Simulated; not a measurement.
# Single-point calculation, with input and output: C3H9P (charge +1)

- system: C3H9P, charge +1, multiplicity 2
- method: B3LYP/6-31G*, UKS

The geometry is that of the parent species in another charge or spin state. The geometry comes from this level: PBE0-D4/def2-TZVP.

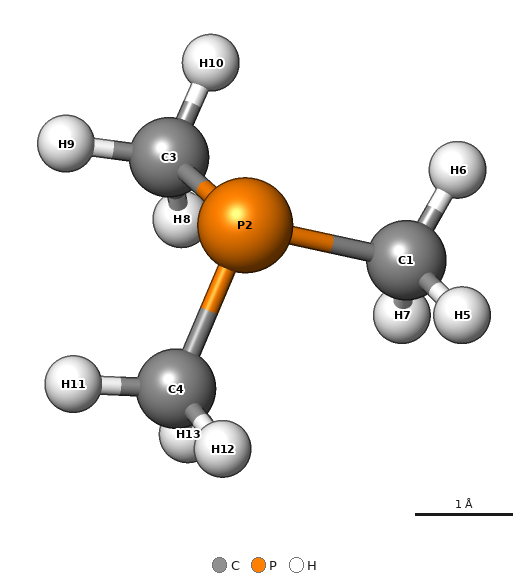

Fig. 1: The structure as given in the input (ball-and-stick view, seen at a tilt; atoms are numbered from 1 in the order of the input).

Input:
```yaml
crystal:
  periodic: [false, false, false]
  atoms:
    - {symbol: C, position_ang: [-0.507790, 1.424650, -0.580040]}
    - {symbol: P, position_ang: [0.643680, -0.007310, -0.657580]}
    - {symbol: C, position_ang: [1.189840, -0.047290, 1.098130]}
    - {symbol: C, position_ang: [-0.581430, -1.378500, -0.620880]}
    - {symbol: H, position_ang: [-1.049120, 1.509250, -1.524840]}
    - {symbol: H, position_ang: [0.063540, 2.345260, -0.442500]}
    - {symbol: H, position_ang: [-1.231580, 1.332100, 0.235540]}
    - {symbol: H, position_ang: [0.346870, -0.034330, 1.795870]}
    - {symbol: H, position_ang: [1.781570, -0.947920, 1.275770]}
    - {symbol: H, position_ang: [1.829630, 0.814300, 1.301040]}
    - {symbol: H, position_ang: [-0.059240, -2.331710, -0.513300]}
    - {symbol: H, position_ang: [-1.127530, -1.405300, -1.566340]}
    - {symbol: H, position_ang: [-1.298440, -1.273200, 0.199130]}
basis:
  gaussian:
    orbitals: 6-31G_st_-spherical.json
    final_grid: {core_spheres: 24, valence_spheres: 20, degree: 59}
total_charge: 1
magnetization: {spin_polarized: true, initial_magnetization: 1}
hamiltonian: {xc: {name: B3LYP}}
```

Hardware: 1 thread of Arm Neoverse V1, 112 GiB of memory available, shared host.

Command:
```bash
dft run job.yaml --threads 1 --pin off --max-ram 3480MiB --events-out events.jsonl --progress --plain --runs-dir runs
```

Log:
```
Functional definition: B3LYP
  name "B3LYP"
  parameter a0 = 0.2
  parameter ax = 0.72
  parameter ac = 0.81
  exchange = (1 - a0 - ax)*slater_x + ax*b88_x + a0*exact_x
  correlation = (1 - ac)*vwn_rpa_c + ac*lyp_c
879 factors; integrals over basis functions are off by at most 1.2e-3 eV
mean field evaluation 1: about -12522.9202 eV, gradient 5.7e1 eV
mean field evaluation 2: about -12512.8538 eV, gradient 6.8e1 eV
mean field evaluation 4: about -12538.3247 eV, gradient 1.8e0 eV
mean field evaluation 8: about -12538.5985 eV, gradient 7.0e-2 eV
mean field evaluation 16: about -12538.5986 eV, gradient 4.8e-5 eV
mean field -12538.59856888 eV, -460.7849984389 hartree, gradient 4.9e-5 eV, S^2 0.751646; 0 other end points of the search recorded, 0 dependent functions left out
reference -12538.59878920 eV, -460.7850065355 hartree; 21, 20 occupied and 57, 58 virtual orbitals, 879 factors
Total energy: -12538.59878920 eV, -460.7850065355 hartree
```

Summary:

```csv
quantity,value
outcome,converged
total energy,−460.785007 hartree
basis functions,78
⟨S²⟩,0.752
SCF solution under orbital rotations,stable
wall time,17 s
peak memory,0.32 GiB
```
